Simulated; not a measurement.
## C$_{2}$H$_{5}$Ge (charge +1): single-point calculation

C$_{2}$H$_{5}$Ge, charge +1, computed with CCSD/cc-pVDZ, RHF.

The geometry is that of the parent species in another charge or spin state. The geometry comes from this level: PBE0-D4/def2-TZVP.

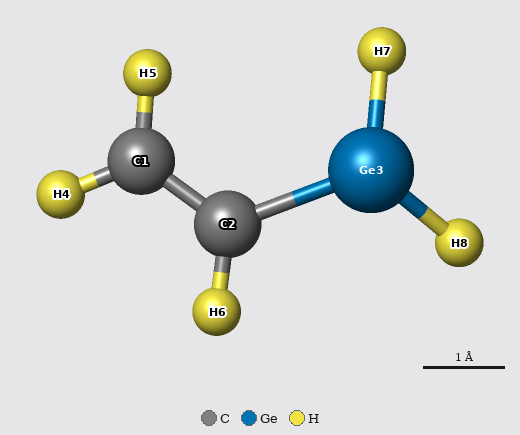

The input geometry (ball-and-stick view, seen on its broad side; atoms are numbered from 1 in the order of the input). Sticks mark near contacts.

**The input**
```yaml
crystal:
  periodic: [false, false, false]
  atoms:
    - symbol: C
      position_ang: [-0.562400, 1.104100, -0.571700]
    - symbol: C
      position_ang: [-0.575500, 0.045900, 0.240700]
    - symbol: Ge
      position_ang: [0.997800, -0.936200, 0.736800]
    - symbol: H
      position_ang: [-1.466900, 1.660800, -0.800200]
    - symbol: H
      position_ang: [0.348900, 1.453200, -1.048800]
    - symbol: H
      position_ang: [-1.514500, -0.250800, 0.702400]
    - symbol: H
      position_ang: [2.146200, -0.697600, -0.264000]
    - symbol: H
      position_ang: [0.718400, -2.436500, 0.948900]
basis:
  gaussian:
    orbitals: cc-pVDZ
total_charge: 1
correlation:
  method: ccsd
  frozen_orbitals: {C: 1, Ge: 9, H: 0}
accuracy: high
scf:
  omitted_lower_state_checks: [cluster_reference, increment]
```

Run on 1 thread of Arm Neoverse V2, 24 GiB of memory available, shared host.

Launched with:
```bash
dft run in.yaml --threads 1 --pin off --max-ram 2610MiB --events-out events.jsonl --progress --plain --runs-dir runs
```

**Output**
```
Functional definition: HF
  name "HF"
  exchange = exact_x
  correlation = 0
these checks for a lower state are left out or cut short: cluster_reference, increment
1851 factors; integrals over basis functions are off by at most 4.5e-9 eV
mean field evaluation 1: about -58599.4323 eV, gradient 3.8e1 eV
mean field evaluation 2: about -58599.5518 eV, gradient 3.7e1 eV
mean field evaluation 4: about -58603.8174 eV, gradient 2.9e0 eV
mean field evaluation 8: about -58603.8665 eV, gradient 2.3e-1 eV
mean field -58603.86710492 eV, -2153.6523929780 hartree, gradient 3.7e-8 eV, S^2 0.000000; 0 other end points of the search recorded, 0 dependent functions left out
11 core orbitals not correlated: weight in the atoms' cores, before any rotation towards them, 1.000 or more for the frozen orbitals, at most 0.000 for the correlated occupied ones
reference -58603.86710492 eV, -2153.6523929780 hartree; 13, 13 occupied and 56, 56 virtual orbitals, 1851 factors
second order -9.82956379 eV of doubles, -0.00000000 eV of singles
cycle   1  -10.48557871 eV  change   -6.6e-1 eV  update   8.6e-2
cycle   2  -10.85958898 eV  change   -3.7e-1 eV  update   2.9e-2
cycle   3  -10.93936378 eV  change   -8.0e-2 eV  update   1.4e-2
cycle   4  -10.93829792 eV  change    1.1e-3 eV  update   4.2e-3
cycle   5  -10.93747641 eV  change    8.2e-4 eV  update   1.6e-3
cycle   6  -10.93749922 eV  change   -2.3e-5 eV  update   5.8e-4
cycle   7  -10.93740674 eV  change    9.2e-5 eV  update   2.2e-4
cycle   8  -10.93746029 eV  change   -5.4e-5 eV  update   1.1e-4
cycle   9  -10.93746585 eV  change   -5.6e-6 eV  update   5.4e-5
cycle  10  -10.93745000 eV  change    1.6e-5 eV  update   2.6e-5
cycle  11  -10.93746301 eV  change   -1.3e-5 eV  update   1.2e-5
cycle  12  -10.93746432 eV  change   -1.3e-6 eV  update   3.7e-6
cycle  13  -10.93746825 eV  change   -3.9e-6 eV  update   1.8e-6
cycle  14  -10.93746909 eV  change   -8.3e-7 eV  update   6.7e-7
cycle  15  -10.93746878 eV  change    3.1e-7 eV  update   2.9e-7
cycle  16  -10.93746868 eV  change    9.7e-8 eV  update   1.4e-7
cycle  17  -10.93746861 eV  change    7.4e-8 eV  update   5.7e-8
cycle  18  -10.93746859 eV  change    1.2e-8 eV  update   3.8e-8
cycle  19  -10.93746859 eV  change    4.0e-9 eV  update   2.9e-8
cycle  20  -10.93746869 eV  change   -9.8e-8 eV  update   1.3e-7
cycle  21  -10.93746868 eV  change    1.0e-8 eV  update   3.8e-8
cycle  22  -10.93746870 eV  change   -1.8e-8 eV  update   1.2e-8
cycle  23  -10.93746870 eV  change   -2.0e-9 eV  update   5.3e-9
cycle  24  -10.93746870 eV  change   -2.5e-9 eV  update   2.1e-9
cycle  25  -10.93746870 eV  change  -8.0e-10 eV  update   1.0e-9
Total energy: -58614.80457362 eV, -2154.0543375391 hartree
Checks for a lower state left out: cluster_reference, increment
```

**Results in brief**

```json
{"quantity": "outcome", "value": "converged"}
{"quantity": "total energy", "value": "−2154.054338 hartree"}
{"quantity": "SCF energy", "value": "−2153.652393 hartree"}
{"quantity": "MP2 energy", "value": "−2154.013623 hartree"}
{"quantity": "CCSD energy", "value": "−2154.054338 hartree"}
{"quantity": "correlation energy", "value": "−0.401945 hartree"}
{"quantity": "basis functions", "value": "80"}
{"quantity": "T1 diagnostic", "value": "0.011"}
{"quantity": "SCF solution under orbital rotations", "value": "stable"}
{"quantity": "wall time", "value": "15 s"}
{"quantity": "peak memory", "value": "0.4 GiB"}
```
